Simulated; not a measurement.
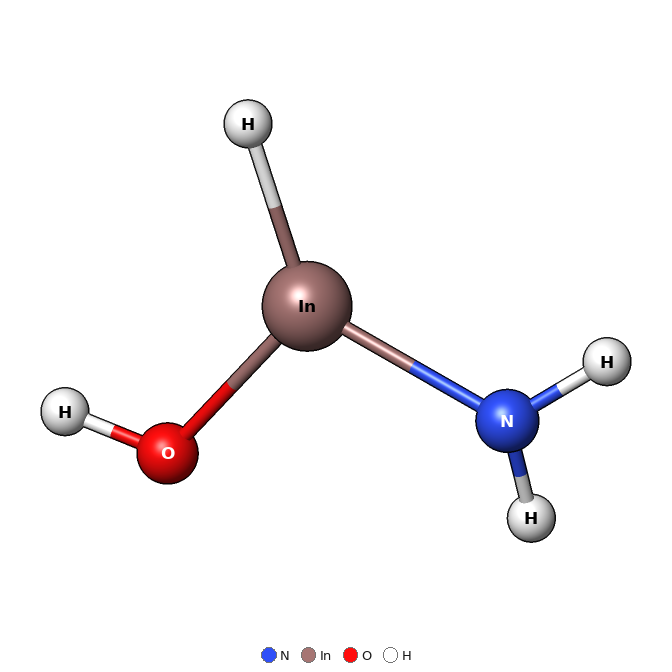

Harmonic vibrations computed with RKS PBE0-D4/def2-TZVP, core potentials on In at a stationary point of the same level.

Q: Is this a minimum or a saddle point?

A: A minimum: no imaginary frequency, and the lowest mode lies at 133 cm⁻¹.

Q: How many vibrational modes are there, and where do they lie?

A: 15 modes: 133, 285, 314, 322, 429, 436, 597, 629, 746, 795, 1549, 1870, 3587, 3695, 3905 cm⁻¹.

The PBE0-D4/def2-TZVP vibrational analysis behind this (7 atoms in its input) needed 55 s (wall time) on 2 threads of AMD EPYC 7R13. The host was shared with other jobs. The program was a development build.
